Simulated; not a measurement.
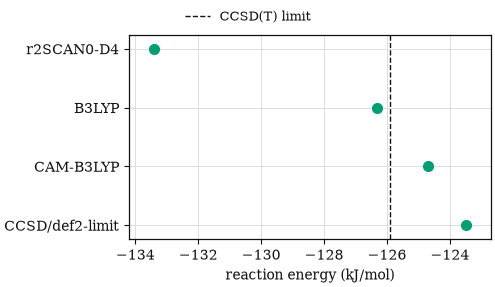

Electronic reaction energy of C₂H₆Se (C[Se]C) + BH₂F (BF) → CH₄BFSe (C[Se]BF) + CH₄ (C) (SMILES in brackets) at several levels (functionals in def2-TZVPP unless a basis is named), isolated molecules at PBE0-D4 triple-zeta geometries, minima by their frequencies, no zero-point or thermal terms. The line is frozen-core CCSD(T) at the basis limit (MP2 extrapolated from triple and quadruple zeta, plus CCSD(T) less MP2 in a smaller set). No dispersion term is added to B3LYP and CAM-B3LYP.

**What do zero-point energy and temperature add?**

Zero-point change 3.1 kJ/mol; at 298.15 K and 1 bar the CCSD(T) limit plus thermal terms gives an enthalpy of reaction of −121.6 and a free energy of −118.1 kJ/mol (harmonic PBE0-D4 modes, ideal gas).

**Which level comes closest to the line (CCSD(T) limit), and which misses most?**

Closest B3LYP (−126.3 kJ/mol), against −125.9 kJ/mol; farthest r2SCAN0-D4 (−133.4 kJ/mol).

Caveats: no scalar relativity up to krypton; outer-core shells are correlated without core-valence functions, which makes the correlated values less sure; one conformer of each flexible molecule.
